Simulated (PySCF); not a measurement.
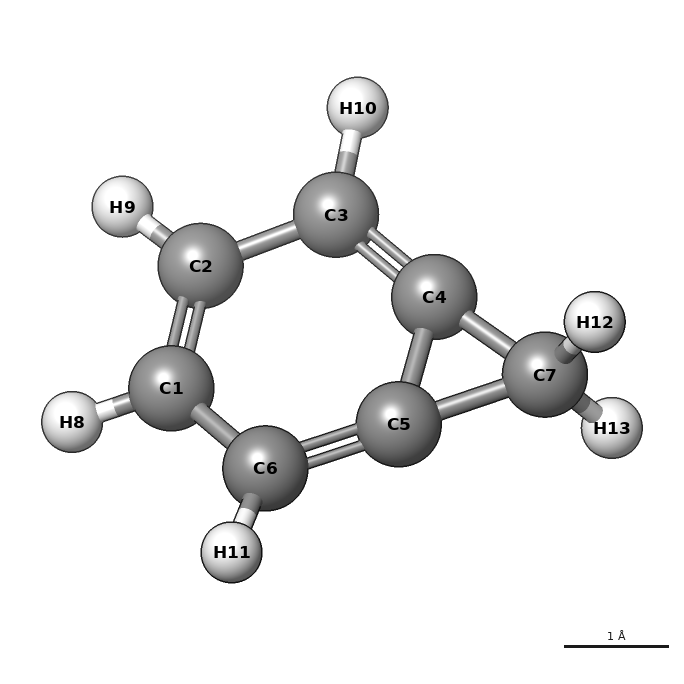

The view is orthographic, and the bar gives the scale. Geometry: a frame of a GFN2-xTB molecular-dynamics simulation, not a minimum.

Write Cartesian coordinates in Å in the frame of the picture: x to the right, y up, z towards the viewer, origin at the mean of the atomic positions.

```xyz
13
C7H6
C   -1.57  -0.43  -0.04
C   -1.29   0.75  -0.69
C    0.02   1.25  -0.70
C    0.97   0.45  -0.11
C    0.63  -0.78   0.53
C   -0.66  -1.20   0.71
C    2.04  -0.30   0.46
H   -2.53  -0.75  -0.25
H   -2.04   1.33  -1.14
H    0.23   2.28  -1.16
H   -0.99  -2.01   1.35
H    2.52   0.21   1.29
H    2.68  -0.81  -0.25
```

The PBE0/pcSseg-1 NMR shielding run behind this (13 atoms in its input) needed 36 s on one thread (processor not recorded).
